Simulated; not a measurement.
## Electronic structure of C5H6F4O4Ti in real space

```yaml
atoms:
  - { symbol: C, position_ang: [-1.8338, -1.2646, 1.9113] }
  - { symbol: C, position_ang: [-0.8648, -0.6241, 0.9739] }
  - { symbol: C, position_ang: [-1.2530, 0.4846, 0.1939] }
  - { symbol: C, position_ang: [-0.3508, 1.0656, -0.6600] }
  - { symbol: C, position_ang: [-0.7740, 2.2625, -1.5173] }
  - { symbol: F, position_ang: [-2.0443, 2.6109, -1.3122] }
  - { symbol: F, position_ang: [-0.6307, 1.9732, -2.8100] }
  - { symbol: F, position_ang: [-0.0088, 3.3177, -1.2420] }
  - { symbol: O, position_ang: [0.8571, 0.7306, -0.8489] }
  - { symbol: Ti, position_ang: [2.0531, -0.6977, -0.0772] }
  - { symbol: O, position_ang: [2.0464, -2.4182, -0.5938] }
  - { symbol: O, position_ang: [3.2727, -0.0376, -1.1992] }
  - { symbol: F, position_ang: [2.7963, -0.4543, 1.5055] }
  - { symbol: O, position_ang: [0.2876, -1.1151, 0.9179] }
  - { symbol: H, position_ang: [-2.8047, -0.7730, 1.9047] }
  - { symbol: H, position_ang: [-1.9542, -2.3156, 1.6378] }
  - { symbol: H, position_ang: [-1.4163, -1.2420, 2.9206] }
  - { symbol: H, position_ang: [-2.2558, 0.8741, 0.2660] }
  - { symbol: H, position_ang: [1.5438, -3.0721, -0.1004] }
  - { symbol: H, position_ang: [3.2425, 0.7046, -1.8047] }
```

Geometry: PBE0-D4/def2-TZVP.

Computed with RKS PBE0-D4/def2-TZVPP.

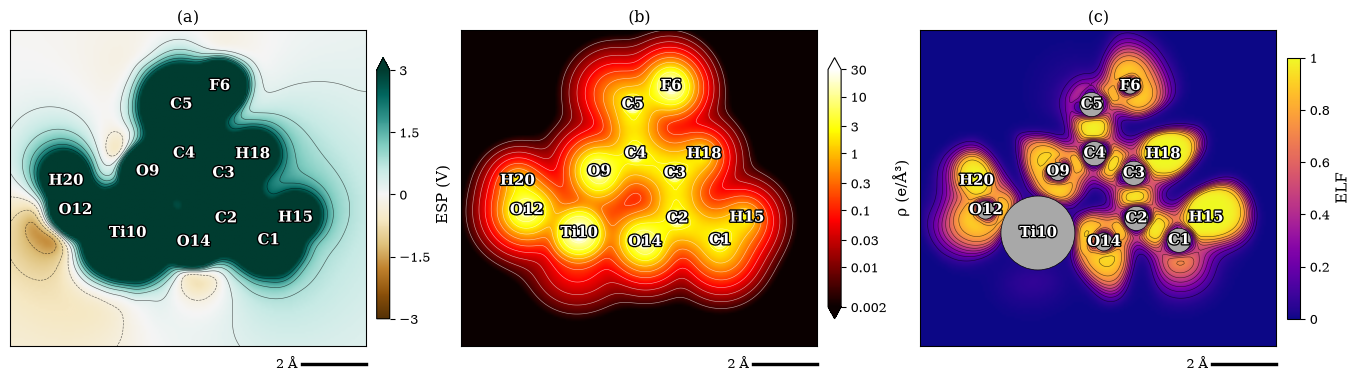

Figure 1. (a) molecular electrostatic potential; (b) total electron density; (c) electron localisation function on the plane of atoms C3, C4 and C5. Grey discs cover the atomic cores in the ELF map.

> What do the fields say about this system?

Atoms in the plane: C, F, O, Ti and H. C–O (1.25 Å): ρ at the midpoint is about 3 e/Å³; the ELF peaks at about 0.85 between the atoms: a short, strongly polar bond. C–F (1.33 Å): the density is about 2.4 e/Å³ at the midpoint; the ELF peaks at about 0.85 between the atoms; a shared but strongly polarised pair. C–C (1.37 Å): ρ at the midpoint is about 2.2 e/Å³; the ELF peaks at about 0.95 between the atoms (a covalent bond). Ti–O (1.78 Å): the density is about 1.1 e/Å³ at the midpoint; the ELF peaks at about 0.85 in the valence shell of O, 0.5 Å from its nucleus, and is about 0.25 at the midpoint. O–H (0.96 Å): ρ is about 3.8 e/Å³ halfway; the ELF climbs to about 1 towards the hydrogen, as it does in any bond to H; an ordinary covalent bond to hydrogen. The ELF also peaks beside F6, away from the bonds: lone-pair regions. In this plane, outside the dense part of the molecule, the potential is most negative (−1.7 V) near O12.

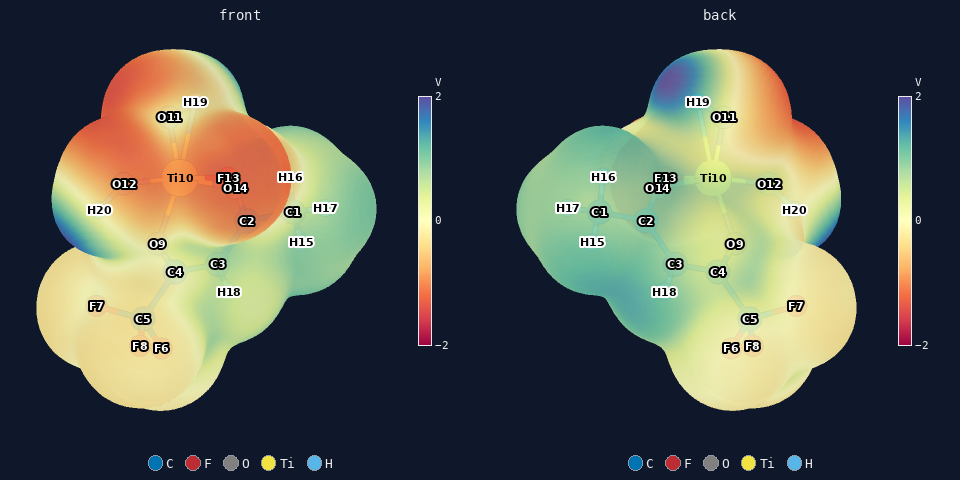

Figure 2. The molecular electrostatic potential painted on the density surface at 0.001 e/bohr³, seen from the front and from behind; the colour scale runs from red (negative) to blue (positive).

> Where is the surface potential most negative and most positive?

The most negative region (about −1.3 V) lies over O11 and O12, the most positive (about +1.9 V) over H19 and H20.

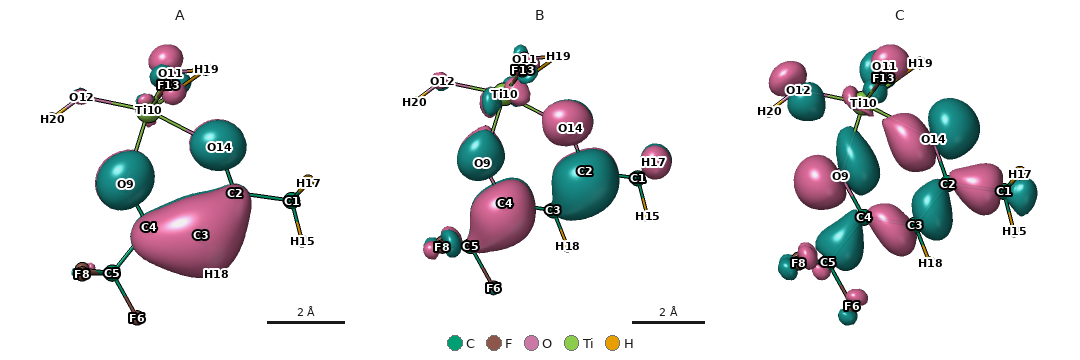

Figure 3. Three frontier orbitals at ±0.1 Å⁻³ᐟ² (teal and pink are the two phases), in no order.

> Which picture is the HOMO−1, the HOMO and the LUMO?

C is the HOMO−1 (−8.70 eV). It lies mainly on O14 (about 30 %), O9 (about 25 %), C2 (about 5 %) and C3 (about 5 %). A is the HOMO (−8.05 eV). By Hirshfeld shares it lies mainly on C3 (about 35 %), O9 (about 15 %), C4 (about 15 %), O14 (about 10 %) and C2 (about 10 %). B is the LUMO (−2.64 eV). By Hirshfeld shares it lies mainly on C4 (about 25 %), C2 (about 20 %), O14 (about 10 %), O9 (about 10 %) and C3 (about 10 %).

> What is the HOMO–LUMO gap?

5.41 eV between the orbital energies.

Time and hardware: the PBE0-D4/def2-TZVPP single point behind this (20 atoms in its input) needed 2.7 s (wall time) on one NVIDIA H100 GPU, with 11 threads of AMD EPYC 7R13. Command: `dft run in.yaml --threads 11 --pin off --events-out ev --progress --plain --max-ram 110592MiB --backend cuda --devices 0, --max-vram 75GiB`. The host was shared, and the program was a development build.
